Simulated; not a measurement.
**Single-point calculation, with input and output: HfTiAlMo**

- system: HfTiAlMo (P1, 16 atoms in the cell)
- method: DFT, RPBE, plane waves, PAW, no spin polarisation

The structure was built on a prototype by a generator; it need not be a known phase. Figures and captions count atoms from 1; the log counts them from 0 in places.

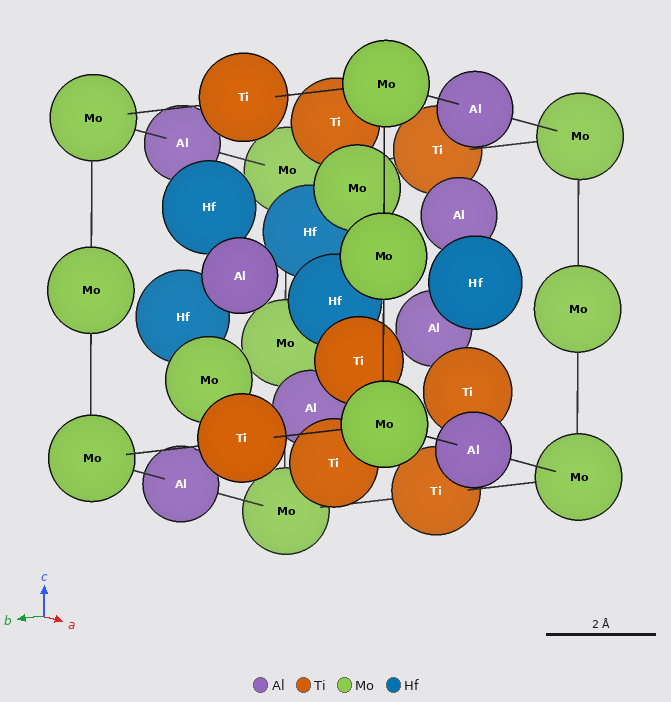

Figure 1. The structure as given in the input (spheres-only view of the cell of the calculation, seen at an oblique angle).

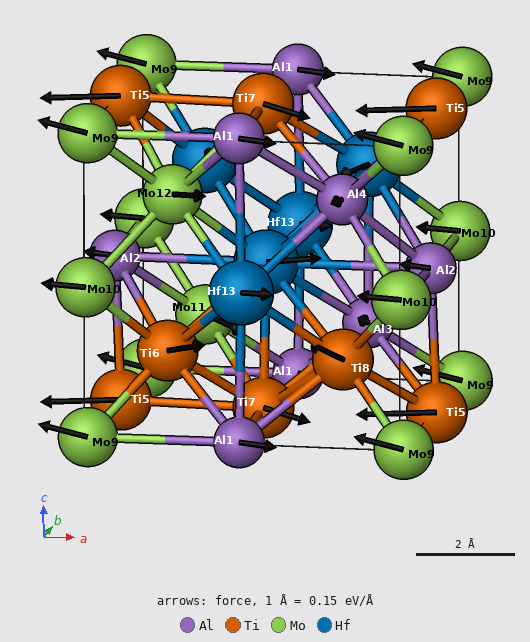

Figure 2. Forces on the atoms as black arrows (ball-and-stick view of the cell of the calculation, seen slightly off an axis; atoms are numbered from 1 in the order of the input). The largest act on Ti5 (0.25 eV/Å); Ti8 (0.22 eV/Å); Mo11 (0.17 eV/Å); Hf14 (0.17 eV/Å), among others. The geometry is not a stationary point of this energy.

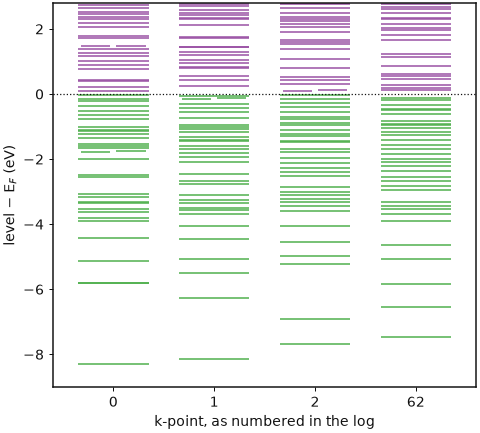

Figure 3. Kohn–Sham levels near the Fermi level (dotted) at the few k-points that the log prints; levels within 0.02 eV of each other stand side by side. The system is metallic on the full mesh.

These pictures come from the run below.

The input:
```yaml
crystal:
  lattice:
    - [6.586344, 0.001121, 0.007747]
    - [0.001074, 6.451866, -0.017257]
    - [0.007356, -0.017216, 6.39696]
  atoms:
    - { symbol: Al, position: [0.4879243815, 0.0148188952, 0.0027893993] }
    - { symbol: Al, position: [0.0051202986, 0.4957738264, 0.4878700198] }
    - { symbol: Al, position: [0.7591649567, 0.7527271147, 0.2409232521] }
    - { symbol: Al, position: [0.7701025552, 0.2554368688, 0.758924241] }
    - { symbol: Ti, position: [0.0235793355, 0.4977476816, 0.0142320858] }
    - { symbol: Ti, position: [0.2216769137, 0.2307343773, 0.2445791354] }
    - { symbol: Ti, position: [0.4772202298, 0.4842892104, 0.0100235427] }
    - { symbol: Ti, position: [0.7771151099, 0.2276103339, 0.2391369908] }
    - { symbol: Mo, position: [0.0111554835, 0.0026589093, 0.0030201555] }
    - { symbol: Mo, position: [0.0039530007, 0.0036531486, 0.4953536267] }
    - { symbol: Mo, position: [0.2426081655, 0.7575338227, 0.2449485494] }
    - { symbol: Mo, position: [0.2341982617, 0.2480248542, 0.7554383719] }
    - { symbol: Hf, position: [0.4951353405, 0.0155452883, 0.4951331088] }
    - { symbol: Hf, position: [0.4857782343, 0.4889795568, 0.4878259034] }
    - { symbol: Hf, position: [0.2408005228, 0.7581982603, 0.7509433832] }
    - { symbol: Hf, position: [0.7611371715, 0.7589122928, 0.7601033987] }
kpoints:
  mp_grid: { grid: [5, 5, 5] }
hamiltonian:
  xc: rpbe
scf:
  occupations: { method: gaussian, width: 0.1 }
output:
  forces: true
  eigenvalues: true
  stress: true
```

Run as:
```bash
dft run input.yaml --threads 4 --pin off --max-ram 9216MiB --backend cpu --events-out ev --progress --plain --runs-dir out
```

Log:
```
Engine: dft, aarch64-unknown-linux-gnu
Pseudopotentials: kind: paw
Pseudopotential: Al, paw, valence charge 3, recommended cutoff 420 eV (normal), Al.paw
Pseudopotential: Ti, paw, valence charge 12, recommended cutoff 420 eV (normal), Ti.paw
Pseudopotential: Mo, paw, valence charge 14, recommended cutoff 420 eV (normal), Mo.paw
Pseudopotential: Hf, paw, valence charge 26, recommended cutoff 420 eV (normal), Hf.paw
Functional definition: RPBE
  parameter kappa = 0.804
  parameter beta = 0.06672455060314922
  exchange = rpbe_x(kappa = kappa, mu = beta*pi^2/3)
  correlation = pbe_c(beta = beta)
Crystal: 16 atoms, lattice volume = 271.831 Å³
Basis set: ecut = 420 eV, 5331 PW (Γ), exchange–correlation on 90×90×90 points (8 copies of the dense FFT grid, shifted against one another)
Bands: 132, of which v1, the nominal top of the filled ones, is band 110 counted from 1 (109 counted from 0)
Symmetry: 1 space group operations
Space group: P1 (ITA 1), of the structure as read, at distance tolerance 6.5e-5 Å
k-points: 63 of 125 (time reversal used)
Non-local potential: Al, projectors of the file, l = 0: 2, l = 1: 2, l = 2: 1
Non-local potential: Ti, projectors of the file, l = 0: 3, l = 1: 2, l = 2: 3, l = 3: 1
Non-local potential: Mo, projectors of the file, l = 0: 3, l = 1: 2, l = 2: 2, l = 3: 1
Non-local potential: Hf, projectors of the file, l = 0: 3, l = 1: 2, l = 2: 2, l = 3: 3
PAW form: soft (Blöchl's): semilocal exchange-correlation on the pseudo side does not see the compensation charge
PAW frozen core: Al, regenerated for the run's functional, and the local potential with it (the file was generated under x = pbe(κ = 0.804, μ = 0.2195149727645171), c = pbe(β = 0.06672455060314922))
PAW frozen core: Ti, regenerated for the run's functional, and the local potential with it (the file was generated under x = pbe(κ = 0.804, μ = 0.2195149727645171), c = pbe(β = 0.06672455060314922))
PAW frozen core: Mo, regenerated for the run's functional, and the local potential with it (the file was generated under x = pbe(κ = 0.804, μ = 0.2195149727645171), c = pbe(β = 0.06672455060314922))
PAW frozen core: Hf, regenerated for the run's functional, and the local potential with it (the file was generated under x = pbe(κ = 0.804, μ = 0.2195149727645171), c = pbe(β = 0.06672455060314922))
PAW one-centre angular grid: Al, 110 points (default); XC on 64 Gauss nodes
PAW one-centre angular grid: Ti, 590 points (default); XC on 64 Gauss nodes
PAW one-centre angular grid: Mo, 590 points (default); XC on 64 Gauss nodes
PAW one-centre angular grid: Hf, 590 points (default); XC on 64 Gauss nodes
Initial density: superposition of atomic densities (neutral atoms: chi_scale 0, normalization atom), corrected by the library's trained network
Initial wavefunctions: pseudopotential atomic-orbital guess
Functional: x = rpbe, c = pbe(β = 0.06672455060314922)
SCF iter   1: F=—  HF=-94966.826675 eV  |F-HF|=—  |Δ(HF+E_count)|=         —  Δρ=8.82e-3  dr2=7.76e-1  ethr=1.77e-3  ⟨swp⟩=6.0  Hψ=28063  notcnv=0
preconditioner: auto → Kerker (q_TF=auto, 2.634 Å⁻¹)  [metal: Δε(μ)=0.002 eV  Ē_g=8.037 eV  σ=0.100 eV  W_gap=0.01  n_scr=80 (ndim 8)  ℏωp=25.1 eV  f_vac=0.000  D(μ)=13.05/eV (n_scr^D=122)]
SCF iter   2: F=—  HF=-94966.787281 eV  |F-HF|=—  |Δ(HF+E_count)|=   3.94e-2  Δρ=4.63e-3  dr2=2.13e-1  ethr=3.53e-4  ⟨swp⟩=1.0  Hψ=9576  notcnv=0
SCF iter   3: F=—  HF=-94966.771578 eV  |F-HF|=—  |Δ(HF+E_count)|=   1.57e-2  Δρ=7.86e-4  dr2=2.10e-3  ethr=9.68e-5  ⟨swp⟩=2.0  Hψ=8855  notcnv=0
SCF iter   4: F=—  HF=-94966.771549 eV  |F-HF|=—  |Δ(HF+E_count)|=   2.84e-5  Δρ=4.84e-4  dr2=7.35e-4  ethr=9.54e-7  ⟨swp⟩=2.0  Hψ=14504  notcnv=0
SCF iter   5: F=—  HF=-94966.771060 eV  |F-HF|=—  |Δ(HF+E_count)|=   4.89e-4  Δρ=1.61e-4  dr2=8.50e-5  ethr=3.34e-7  ⟨swp⟩=2.0  Hψ=14429  notcnv=0
SCF iter   6: F=—  HF=-94966.771089 eV  |F-HF|=—  |Δ(HF+E_count)|=   2.96e-5  Δρ=4.30e-5  dr2=6.57e-6  ethr=3.86e-8  ⟨swp⟩=2.0  Hψ=11896  notcnv=0  defer=1
SCF iter   7: F=—  HF=-94966.771089 eV  |F-HF|=—  |Δ(HF+E_count)|=   4.96e-7  Δρ=1.48e-5  dr2=6.82e-7  ethr=2.99e-9  ⟨swp⟩=2.1  Hψ=14505  notcnv=0  defer=1
SCF iter   8: F=—  HF=-94966.771089 eV  |F-HF|=—  |Δ(HF+E_count)|=   8.91e-8  Δρ=9.14e-6  dr2=2.51e-7  ethr=4.55e-11  ⟨swp⟩=10.4  Hψ=38546  notcnv=0
SCF iter   9: F=-94966.771089 eV  HF=-94966.771089 eV  |F-HF|=1.03e-8  |Δ(HF+E_count)|=   3.92e-7  Δρ=2.39e-6  dr2=1.91e-8  ethr=4.55e-11  ⟨swp⟩=5.0  Hψ=30201  notcnv=0
SCF 1 converged in 9 iterations: F = -94966.771089 eV  dr2 = 1.91e-8
  greatest PAW one-centre occupation: 0.999 electrons in one spin orbital (limit 2), on the Ti atom at site 6 (counted from 0), in its partial waves of l = 0
SCF converged after 9 iterations
Free energy (F): -94966.771089 eV
Harris-Foulkes:  -94966.771089 eV  (|F-HF|=1.03e-8)
Internal energy: -94966.703670 eV  (E = F + TS)
E sigma→0 (E₀):  -94966.737379 eV
Entropy (-TS):   -0.067419 eV (-4.214 meV/atom)
Fermi energy:    16.566761 eV
--- Per-component energies (eV) ---
  E_band       = -911.357968
  E_kinetic    = 4672.915963
  E_local      = -33960.406146  (includes V_loc(G=0)·N_el)
  E_nonlocal   = -4340.613146
  E_hartree    = 15451.275487
  E_xc         = -2496.920410
  E_vxc        = -2596.957334  (∫ρ·V_xc dr)
  E_paw        = -46686.874957  (= ΣΔE_a)
  E_vpaw       = 4411.139899  (= ΣTr[D̂ρ^β])
  E_aug_tail   = 0.000701  (compensation charges beyond the density's cutoff)
  E_ewald      = -27604.694799
  E_core_change = -1.386363  (= ΣΔE_core)
  E_smearing   = -0.067419  (= −TS)
  E_closure    = -0.000000  (closes the sum)
  Σ components = -94966.771089   (vs F -94966.771089, Δ=0.00e0)
--- Forces (eV/Å), atoms counted from 1 ---
  atom   1  Al     0.12064584    -0.00756844    -0.01039646
  atom   2  Al    -0.10053727    -0.00233659     0.01050567
  atom   3  Al    -0.02708653    -0.03980802     0.02342204
  atom   4  Al    -0.04208008     0.02192680    -0.02205954
  atom   5  Ti    -0.24727600    -0.03813079    -0.00895278
  atom   6  Ti     0.10186230     0.09205368     0.00217104
  atom   7  Ti     0.14870240     0.00078131    -0.04093903
  atom   8  Ti    -0.13180443     0.17123196     0.00428038
  atom   9  Mo    -0.15367039    -0.02184106     0.04039941
  atom  10  Mo    -0.14284805     0.01074054     0.00483138
  atom  11  Mo     0.14197682    -0.09625892    -0.02954249
  atom  12  Mo     0.09501585     0.06296665    -0.01714858
  atom  13  Hf     0.10634863    -0.02549652     0.00326060
  atom  14  Hf     0.16811328     0.03456452     0.01246846
  atom  15  Hf     0.04202034    -0.06675062     0.04985200
  atom  16  Hf    -0.07935100    -0.09606917    -0.02215147
  max |Σ_I F_I| component: 3.17e-5 eV/Å
--- Stress (GPa, compression-positive) ---
        7.901336       0.025517      -0.090868
        0.025517       8.124755       0.031925
       -0.090868       0.031925       8.039992
  P = ⅓ Tr σ = 8.0220 GPa (80.220 kbar)
--- Band table (eV; the first three rows and the last of 63) ---
  k-point 0: bands = ["-44.8923", "-44.8558", "-44.7426", "-44.5900", "-43.7779", "-43.7121", "-43.7062", "-43.6377", "-40.2094", "-40.0132", "-39.8696", "-39.7634", "-18.2685", "-18.1311", "-18.1004", "-18.0464", "-18.0084", "-17.8959", "-17.8805", "-17.7939", "-17.6716", "-17.6612", "-17.6397", "-17.5228", "-16.4902", "-16.4354", "-16.3718", "-16.3632", "-16.2578", "-16.2163", "-16.1541", "-16.0820", "-16.0110", "-16.0051", "-15.9359", "-15.8382", "-13.9065", "-13.7356", "-13.7015", "-13.6381", "-13.6058", "-13.5686", "-13.4408", "-13.3773", "-13.2961", "-13.2808", "-13.1741", "-13.1425", "5.1296", "5.1304", "5.1430", "5.1488", "5.1507", "5.1651", "5.1676", "5.1707", "5.1748", "5.1774", "5.1846", "5.1874", "5.1992", "5.1996", "5.2803", "5.2819", "5.2885", "5.2962", "5.3028", "5.3130", "5.3143", "5.4383", "5.4430", "5.4531", "5.4556", "5.4578", "5.4705", "5.4725", "8.2596", "10.7482", "10.7731", "11.4287", "12.1425", "12.6774", "12.7673", "12.9413", "13.0341", "13.2128", "13.2484", "13.3906", "13.4922", "14.0120", "14.0840", "14.5855", "14.7878", "14.8050", "14.8970", "14.9746", "15.0272", "15.2185", "15.3279", "15.4238", "15.4600", "15.5613", "15.8074", "15.9104", "16.0432", "16.2071", "16.3552", "16.4210", "16.5465", "16.6502", "16.7954", "16.9680", "17.0046", "17.3315", "17.4689", "17.5741", "17.7479", "17.8265", "17.9623", "18.0396", "18.0500", "18.2958", "18.3463", "18.6333", "18.7608", "18.8865", "18.9394", "19.0162", "19.0840", "19.2181", "19.3160", "19.4205"]
  k-point 1: bands = ["-44.8923", "-44.8558", "-44.7426", "-44.5900", "-43.7751", "-43.7258", "-43.6946", "-43.6384", "-40.2094", "-40.0132", "-39.8696", "-39.7634", "-18.2504", "-18.1346", "-18.1047", "-18.0449", "-17.9951", "-17.8972", "-17.8800", "-17.8201", "-17.6776", "-17.6678", "-17.6271", "-17.5208", "-16.4908", "-16.4356", "-16.3709", "-16.3628", "-16.2581", "-16.2164", "-16.1534", "-16.0826", "-16.0120", "-16.0056", "-15.9353", "-15.8380", "-13.9044", "-13.7349", "-13.7020", "-13.6384", "-13.6078", "-13.5681", "-13.4415", "-13.3779", "-13.2967", "-13.2822", "-13.1739", "-13.1433", "5.1295", "5.1304", "5.1430", "5.1487", "5.1507", "5.1651", "5.1675", "5.1706", "5.1748", "5.1774", "5.1846", "5.1874", "5.1991", "5.1995", "5.2802", "5.2818", "5.2885", "5.2962", "5.3028", "5.3130", "5.3143", "5.4382", "5.4430", "5.4530", "5.4555", "5.4577", "5.4702", "5.4724", "8.4291", "10.3129", "11.0791", "11.4969", "12.1060", "12.5072", "12.8882", "13.0007", "13.0578", "13.2230", "13.3269", "13.4626", "13.8109", "13.9066", "14.1098", "14.4887", "14.6453", "14.7688", "14.8731", "14.9779", "15.1129", "15.1660", "15.2490", "15.4063", "15.4824", "15.5632", "15.6212", "15.8401", "16.0179", "16.1493", "16.2502", "16.4141", "16.4310", "16.5099", "16.8226", "17.0122", "17.1296", "17.3617", "17.4016", "17.5099", "17.6019", "17.7774", "17.8682", "17.9985", "18.0285", "18.2817", "18.3344", "18.6980", "18.8702", "18.9027", "19.0064", "19.0499", "19.1377", "19.2691", "19.3199", "19.4771"]
  k-point 2: bands = ["-44.8923", "-44.8558", "-44.7426", "-44.5900", "-43.7689", "-43.7394", "-43.6861", "-43.6396", "-40.2094", "-40.0132", "-39.8697", "-39.7634", "-18.2065", "-18.1573", "-18.1090", "-18.0425", "-17.9589", "-17.9044", "-17.8805", "-17.8690", "-17.6847", "-17.6721", "-17.6168", "-17.5176", "-16.4917", "-16.4358", "-16.3695", "-16.3621", "-16.2585", "-16.2165", "-16.1524", "-16.0836", "-16.0137", "-16.0063", "-15.9345", "-15.8376", "-13.9010", "-13.7338", "-13.7028", "-13.6391", "-13.6107", "-13.5675", "-13.4428", "-13.3789", "-13.2978", "-13.2843", "-13.1735", "-13.1444", "5.1294", "5.1304", "5.1430", "5.1487", "5.1507", "5.1651", "5.1674", "5.1706", "5.1747", "5.1774", "5.1846", "5.1873", "5.1989", "5.1994", "5.2801", "5.2817", "5.2885", "5.2962", "5.3027", "5.3130", "5.3143", "5.4381", "5.4428", "5.4530", "5.4555", "5.4576", "5.4696", "5.4722", "8.8997", "9.6416", "11.3585", "11.5971", "12.0147", "12.5134", "12.9618", "13.1382", "13.2474", "13.3314", "13.4666", "13.5664", "13.7126", "14.0446", "14.1771", "14.3082", "14.4479", "14.6006", "14.7768", "14.8813", "15.0812", "15.1210", "15.2668", "15.3437", "15.4668", "15.6180", "15.6694", "15.8044", "15.8612", "16.0180", "16.1610", "16.3015", "16.4212", "16.5513", "16.6748", "16.6944", "16.8734", "17.0073", "17.0908", "17.3819", "17.6548", "17.9432", "18.0987", "18.1636", "18.2417", "18.4864", "18.6174", "18.7128", "18.8153", "18.8641", "18.9447", "19.0636", "19.2125", "19.3194", "19.3678", "19.5229"]
  k-point 62: bands = ["-44.8914", "-44.8562", "-44.7431", "-44.5900", "-43.7752", "-43.7258", "-43.6948", "-43.6382", "-40.2092", "-40.0134", "-39.8697", "-39.7634", "-18.2476", "-18.1344", "-18.1029", "-18.0430", "-17.9910", "-17.9038", "-17.8732", "-17.8202", "-17.6795", "-17.6735", "-17.6241", "-17.5211", "-16.4896", "-16.4231", "-16.3689", "-16.3575", "-16.2586", "-16.2448", "-16.1476", "-16.0807", "-16.0159", "-16.0079", "-15.9361", "-15.8371", "-13.8428", "-13.7360", "-13.7113", "-13.6338", "-13.5978", "-13.5832", "-13.4521", "-13.3946", "-13.3408", "-13.2784", "-13.1891", "-13.1215", "5.1295", "5.1303", "5.1424", "5.1494", "5.1508", "5.1649", "5.1679", "5.1711", "5.1741", "5.1777", "5.1849", "5.1877", "5.1996", "5.1999", "5.2794", "5.2811", "5.2883", "5.2959", "5.3019", "5.3120", "5.3133", "5.4377", "5.4424", "5.4517", "5.4548", "5.4571", "5.4701", "5.4721", "9.0958", "10.0189", "10.7454", "11.5132", "11.9352", "12.6747", "12.8690", "13.0371", "13.1183", "13.2627", "13.6292", "13.7423", "13.9068", "14.0281", "14.1992", "14.3457", "14.4799", "14.5738", "14.7317", "14.8700", "15.0091", "15.1691", "15.2999", "15.4044", "15.5101", "15.6259", "15.6509", "15.7292", "15.9481", "16.0668", "16.0940", "16.2368", "16.3803", "16.4317", "16.6902", "16.7652", "16.8391", "17.0228", "17.1159", "17.1926", "17.4416", "17.7035", "17.8104", "18.2428", "18.3710", "18.5268", "18.5904", "18.7200", "18.8754", "18.9149", "19.0608", "19.1850", "19.2325", "19.3350", "19.4504", "19.6043"]
```

Summary:

- outcome: converged
- space group (tolerance 0.01 Å): P1 (1)
- electrons treated: 220
- free energy: −94966.7711 eV
- Fermi energy: 16.567 eV
- gap on the k-point mesh: none (metallic)
- pressure: 8.02 GPa
- largest force (length of the vector): 0.250 eV/Å
- hardware: 4 threads of Arm Neoverse V1, 24 GiB of memory available, shared host
- wall time: 1.9 min (CPU time 7.4 min)
- peak memory: 2 GiB

Settings chosen away from the usual ones: hamiltonian.xc set to rpbe (from pbesol); basis.ecutwfc removed. Spin–orbit coupling is left out, which matters for Hf. The cell is under a pressure of 8.0 GPa at this level, so it is not at its equilibrium volume.
